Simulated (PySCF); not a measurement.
C4H8Cl2Si (SMILES C/C(=C/[SiH3])C(Cl)Cl)

The calculation's input:

```
{"job": {"kind": "uv", "xc": "CAM-B3LYP", "basis": "def2-SVPD", "nstates": 8, "ntriplets": 3}, "charge": 0, "multiplicity": 1}
C     -1.755355    -0.804843    -0.726673
C     -0.508994    -0.182100    -0.178044
C      0.697887    -0.738386    -0.266513
Si     2.337982    -0.061846     0.369527
C     -0.690773     1.142409     0.487402
Cl    -1.838701     1.029837     1.848540
Cl    -1.292272     2.356568    -0.676920
H     -1.532365    -1.746006    -1.220809
H     -2.225453    -0.130707    -1.441470
H     -2.469747    -0.986749     0.075227
H      0.743768    -1.696666    -0.769419
H      2.628768     1.234618    -0.247798
H      2.287126     0.085020     1.826443
H      3.372151    -1.028230     0.004455
H      0.241565     1.535071     0.894142
```

Command:

```sh
OMP_NUM_THREADS=1 python probes_run.py task.json out
```

Geometry: GFN2-xTB.

Method: PySCF 2.14.0, CAM-B3LYP/def2-SVPD, SCF density, gas phase.

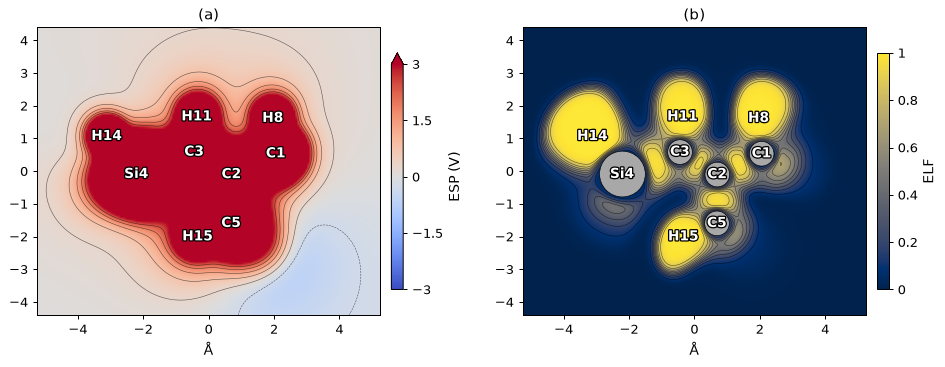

Figure 1. (a) molecular electrostatic potential; (b) ELF on the plane of atoms C2, C3 and H11. Grey discs cover the atomic cores in the ELF map.

### What do the fields say about this system?

The section cuts through C, Si and H sites. C–C (1.33 Å): the ELF peaks at about 0.95 between the atoms; a multiple bond. C–Si (1.88 Å): the ELF peaks at about 1 between the atoms; a shared electron pair. C–H (1.08 Å): the ELF climbs to about 1 towards the hydrogen, as it does in any bond to H (a covalent bond by its length). C–C (1.49 Å): the ELF peaks at about 0.95 between the atoms: a covalent bond. Si–H (1.46 Å): the ELF climbs to about 1 towards the hydrogen. In this plane, outside the dense part of the molecule, the potential is most negative (−0.6 V) near Cl6, which lies off the plane.

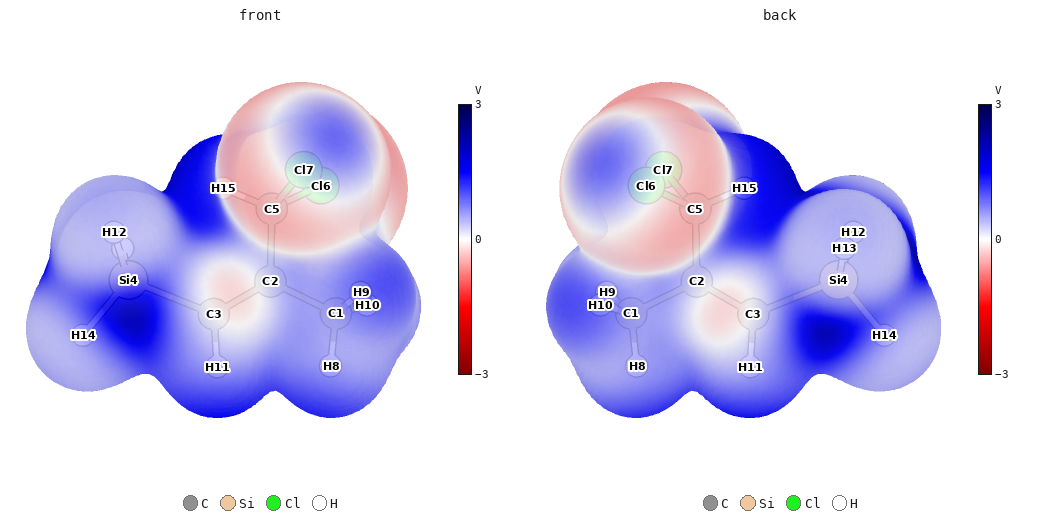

Figure 2. The molecular electrostatic potential painted on the density surface at 0.004 e/bohr³, seen from the front and from behind; the colour scale runs from red (negative) to blue (positive).

### Describe the electrostatic potential map.

The most negative region (about −0.6 V, or −14 kcal/mol for a unit charge) lies over Cl6 and Cl7, the most positive (about +2.1 V, or +48 kcal/mol for a unit charge) over Si4. Cl6 shows a σ-hole: about +0.9 V, or +21 kcal/mol for a unit charge at the tip opposite its bond, against about −0.2 V on its flanks. Cl7 shows a σ-hole: about +0.9 V, or +21 kcal/mol for a unit charge at the tip opposite its bond, against about −0.3 V on its flanks.

### How polar is the molecule by this calculation?

Its dipole moment is 1.81 D.

The TDDFT CAM-B3LYP/def2-SVPD run behind this (15 atoms in its input) needed 1.8 min of wall time on one thread of Arm Neoverse N1, with a peak memory of 1 GiB. The host was shared, so the time is rough.
